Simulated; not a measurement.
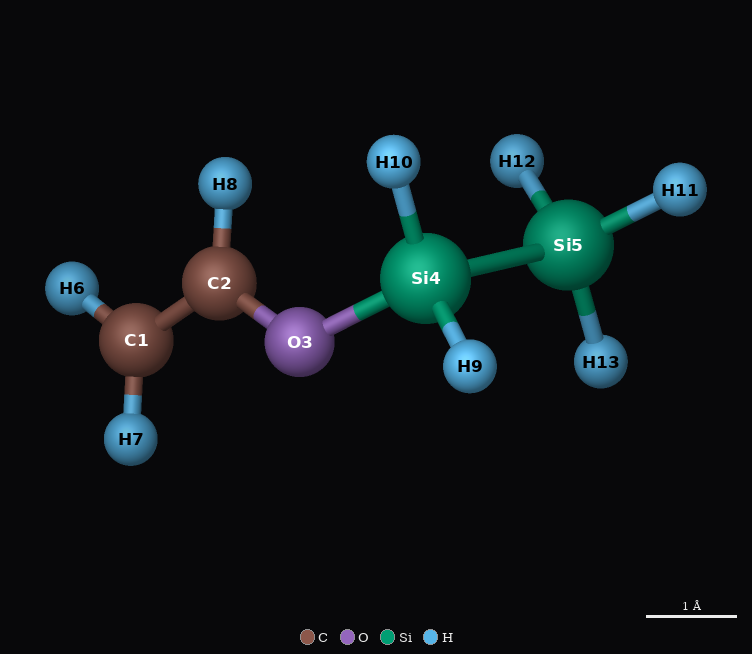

Numbered structure. Computed geometry: PBE-D4/def2-SVP optimisation. No frequency run is at hand to confirm it as a minimum.

Give these bond angles: C2–C1–H6, C2–C1–H7, C1–C2–O3, C1–C2–H8, O3–C2–H8, C2–O3–Si4, O3–Si4–Si5, O3–Si4–H9, O3–Si4–H10, Si5–Si4–H9, Si5–Si4–H10, Si4–Si5–H11, Si4–Si5–H12, Si4–Si5–H13.

```json
{"angle": "C2–C1–H6", "degrees": "119.7"}
{"angle": "C2–C1–H7", "degrees": "121.1"}
{"angle": "C1–C2–O3", "degrees": "122.8"}
{"angle": "C1–C2–H8", "degrees": "121.4"}
{"angle": "O3–C2–H8", "degrees": "115.8"}
{"angle": "C2–O3–Si4", "degrees": "124.2"}
{"angle": "O3–Si4–Si5", "degrees": "110.4"}
{"angle": "O3–Si4–H9", "degrees": "105.0"}
{"angle": "O3–Si4–H10", "degrees": "109.6"}
{"angle": "Si5–Si4–H9", "degrees": "111.8"}
{"angle": "Si5–Si4–H10", "degrees": "110.3"}
{"angle": "Si4–Si5–H11", "degrees": "110.0"}
{"angle": "Si4–Si5–H12", "degrees": "109.5"}
{"angle": "Si4–Si5–H13", "degrees": "110.3"}
```

Run time: the run behind this (13 atoms in its input) took 17 s of wall time on 4 threads of Arm Neoverse V1. The command was `dft run in.yaml --threads 4 --pin off --events-out ev --progress --plain --max-ram 10444MiB`. The host was shared, and the program was a development build.
